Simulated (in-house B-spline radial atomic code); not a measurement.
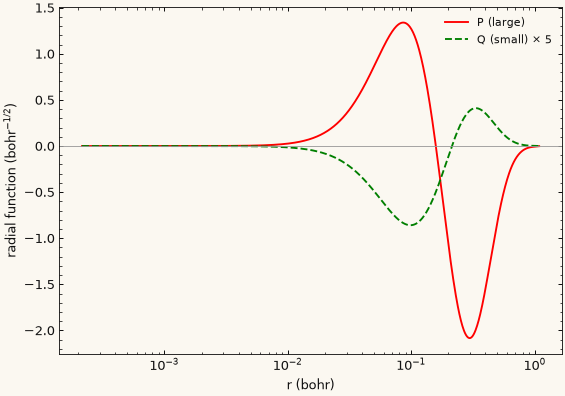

The Np⁵⁴⁺ ion; electrons: [Kr] 4d3 (4d3/2: 1, 4d5/2: 2). Level of theory: Dirac-Hartree-Fock, average of configuration, Fermi nucleus, basis-set limit. Computed with an in-house B-spline radial code.

```
Z = 93
electrons = 39.0
configuration = 1s2 2s2 2p6 3s2 3p6 3d10 4s2 4p6 4d-1 4d+2
hamiltonian = dirac
method = hf
spin_polarised = False
nucleus = fermi
rms_radius = 5.743554869145866
mass_number = 237
atomic_mass = 237.04817164
speed_of_light = 137.035999084
```

The plot shows the large and small radial components of one occupied spinor.

**Which spinor (n, l, j) is it?**

It is 4d5/2. The spinor has κ = −3: the large component has l = 2 and 1 radial node (r = 0.158 bohr), the small one has l = 3. The small component carries 0.39 % of the norm; ⟨r⟩ = 0.305 bohr and the eigenvalue is −3197 eV. The nodes of P give n − l − 1 and its extent picks the shell; Q has as many nodes as P for κ < 0 and one more for κ > 0.

Time and hardware: a run of the calculation behind this took 0.34 s of wall time on one thread (processor not recorded).
